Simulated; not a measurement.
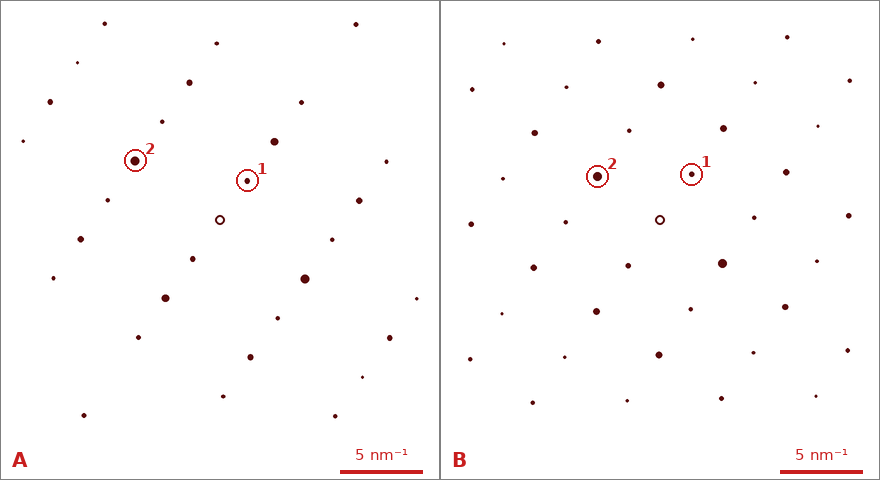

Kinematic electron diffraction patterns (300 kV, B = 0.5 Å², same scale) along [1-10] of the run's own cell, for the start and the end of one relaxation of Ga3H with DFT PBE, scalar-relativistic, plane waves, PAW. k mesh 6×6×10. The start is a generated model structure, and the relaxation ends in the nearest stationary point of its symmetry, not necessarily the ground state. Spot 1 is -1 -1 0 and spot 2 is 0 0 -2 in both.

Start structure:

```yaml
crystal:
  lattice:
    - [5.85209, 0.00000, 0.00000]
    - [-2.92605, 5.06806, 0.00000]
    - [0.00000, 0.00000, 4.27559]
  atoms:
    - { symbol: Ga, position: [0.82292, 0.64583, 0.25000] }
    - { symbol: Ga, position: [0.17708, 0.82292, 0.75000] }
    - { symbol: Ga, position: [0.35417, 0.17708, 0.25000] }
    - { symbol: Ga, position: [0.17708, 0.35417, 0.75000] }
    - { symbol: Ga, position: [0.82292, 0.17708, 0.25000] }
    - { symbol: Ga, position: [0.64583, 0.82292, 0.75000] }
    - { symbol: H, position: [0.33333, 0.66667, 0.25000] }
    - { symbol: H, position: [0.66667, 0.33333, 0.75000] }
```

**Which pattern belongs to the start structure, and which to the relaxed one?**

B is the start: its cell gives d(1) = 2.926 Å, d(2) = 2.138 Å and an angle of 90.0°. A is the relaxed structure, with d(1) = 3.418 Å (+16.8 %), d(2) = 1.577 Å (-26.3 %) and 90.0°.

**Summarise the relaxation behind the change.**

The volume changed by +0.6 % to 15.95 Å³ an atom; with the mean shift removed, the atoms moved by up to 0.21 Å relative to the cell; the space group stayed P6_3/mmc (No. 194); the free energy fell by 110 meV an atom. Relaxed cell: a = 6.837 Å, b = 6.837 Å, c = 3.153 Å, α = 90.00°, β = 90.00°, γ = 120.00°.

The PBE cell relaxation behind this (8 atoms in its input) took 7.1 min of wall time on one thread of AMD EPYC 7R43 (Zen 3), with a peak memory of 0.55 GiB. Launch command: `dft run input.yaml --threads 1 --pin off --max-ram 2560MiB --backend cpu --events-out ev --progress --plain --runs-dir out`. The host was shared, and the program was a development build.
